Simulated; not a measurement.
BH4OSi (doublet)

Input file:

```
crystal:
  periodic: [false, false, false]
  atoms:
    - {symbol: O, position_ang: [-1.155316, -1.222823, 1.538806]}
    - {symbol: B, position_ang: [-0.640955, -0.980934, 0.306043]}
    - {symbol: Si, position_ang: [-0.007230, 0.823962, -0.156292]}
    - {symbol: H, position_ang: [-0.541537, -1.865948, -0.503229]}
    - {symbol: H, position_ang: [-1.414584, -2.138822, 1.667604]}
    - {symbol: H, position_ang: [-0.186994, 2.028931, 0.689339]}
    - {symbol: H, position_ang: [0.420542, 1.150110, -1.537239]}
basis:
  gaussian: {orbitals: def2-TZVPP}
magnetization: {spin_polarized: true, initial_magnetization: 1}
hamiltonian: {xc: pbe0, dispersion: d4}
output: {orbitals: {seedname: orbitals}}
```

Launched as:

```sh
dft run in.yaml --threads 2 --pin off --events-out ev --progress --plain --max-ram 4352MiB
```

Geometry: PBE0-D4/def2-TZVP.

These are results of UKS PBE0-D4/def2-TZVPP, not measurements.

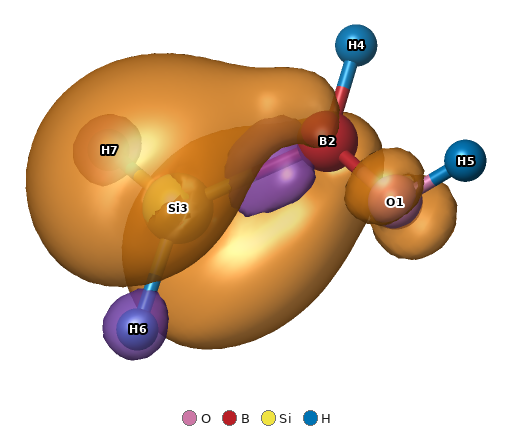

Figure 1. Isosurfaces of the spin density (α minus β) at +0.015 (orange) and −0.015 e/Å³ (purple), seen at an oblique angle.

Question: Which atoms carry the spin?

Answer: The unpaired spin (1 electron) lies mostly on Si3 (about 0.8) and B2 (about 0.1), in electrons by Hirshfeld's partition.

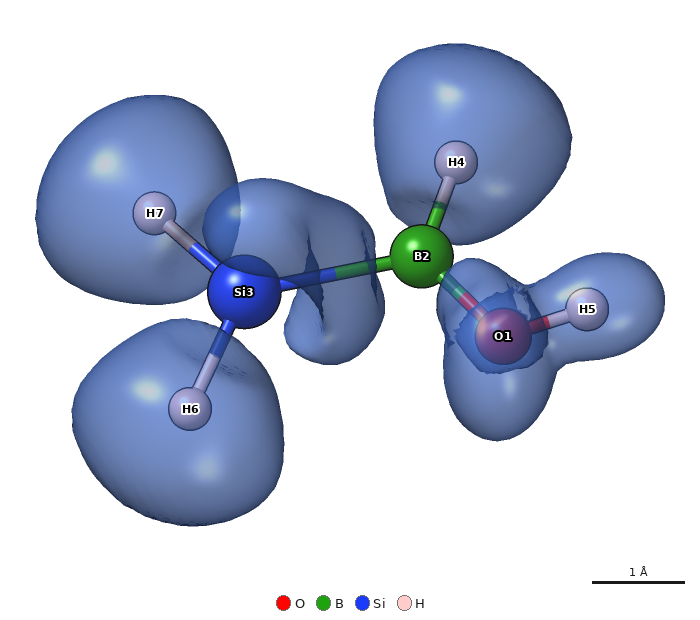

Figure 2. Isosurface of the electron localisation function at 0.75 (blue), seen at a tilt. Only the valence region is drawn (cores and ρ < 0.01 e/Å³ removed).

Question: What do the ELF domains correspond to?

Answer: The ELF exceeds this value in one region between bonded B–Si atoms (shared pairs), three regions around hydrogen nuclei and one joined region spread over several atoms (H, O), in which their bonds and any lone pairs are merged. Profiles from the grid: B–O (1.36 Å): the ELF peaks at about 0.90 between the atoms: a polar covalent bond. Si–B (1.97 Å): the ELF peaks at about 1 between the atoms; a shared electron pair.

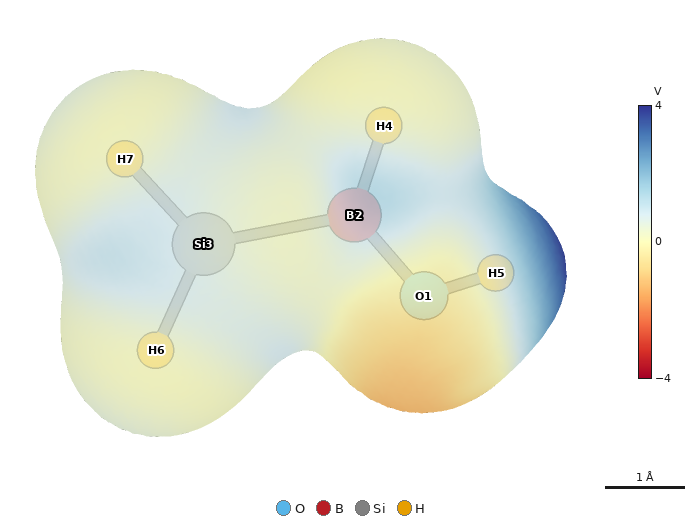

Figure 3. The electrostatic potential painted on the density surface at 0.004 e/bohr³, seen across its widest extent; red is negative and blue positive.

Question: Which sites attract a positive test charge, and which a negative one?

Answer: A positive charge is drawn to the negative regions and a negative charge to the positive ones. The most negative region (about −1.3 V) lies over O1, the most positive (about +3.7 V) over H5. O1 is a likely acceptor of a hydrogen bond.

Cost: the PBE0-D4/def2-TZVPP run behind this (7 atoms in its input) took 1.4 s on 2 threads of Intel Xeon 6975P-C. The host was shared with other jobs. The program was a development build.
